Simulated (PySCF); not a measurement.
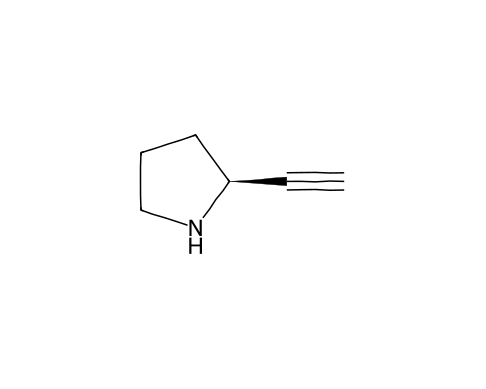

Figure drawn from computed geometries.

A structural formula.

Write the SMILES.

Answer. C#C[C@@H]1CCCN1

What is the molecular formula?

Answer. C6H9N.

An optimisation with GFN2-xTB gave a structure of which point group?

Answer. C1.

The TDDFT wB97X-D/def2-SVPD run behind this (16 atoms in its input) needed 36 s on one thread (processor not recorded).
